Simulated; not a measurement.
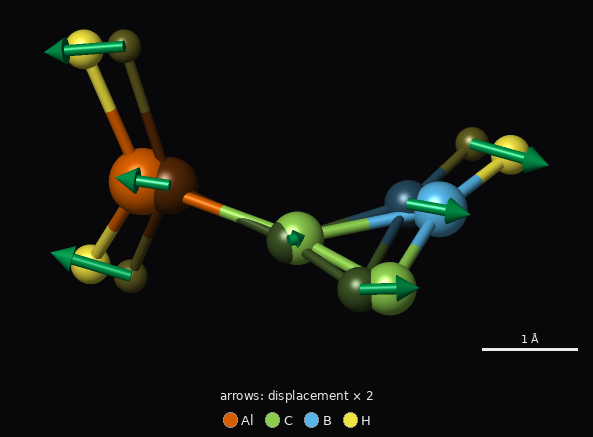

This is a relaxation of C2H3AlB (multiplicity 2). The starting structure is drawn faded, the final one solid; green arrows show the displacements, magnified 2 times. The two geometries are superimposed by the best rigid fit.

The picture is a ball-and-stick view, seen at a tilt.



Method: UKS PBE-D4/def2-SVP. Set-up: force threshold 0.03 eV/Å; at most 250 steps.

What happened in the run?

After 7 geometry steps the energy has fallen by 78.9 kcal/mol. The largest force component goes from 10 to 0.024 eV/Å. The largest move after the best rigid fit is that of an H atom, 0.45 Å. By element the largest moves are H 0.45 Å, B 0.35 Å, C 0.32 Å, Al 0.30 Å. Among the contacts that change: Al–C 1.613 → 1.940 Å, C–C 1.152 → 1.340 Å, B–C 1.394 → 1.567 Å, B–C 1.573 → 1.475 Å. Among the angles between lasting bonds that change: C–C–B 75.7° → 60.4°, Al–C–B 115.1° → 130.1°, H–Al–H 134.8° → 124.9°.

Timing: the run behind this (7 atoms in its input) took 15 s on 2 threads of Arm Neoverse V1. The command was `dft run in.yaml --threads 2 --pin off --events-out ev --progress --plain --max-ram 4352MiB`. The host was shared with other jobs. The program was a development build.
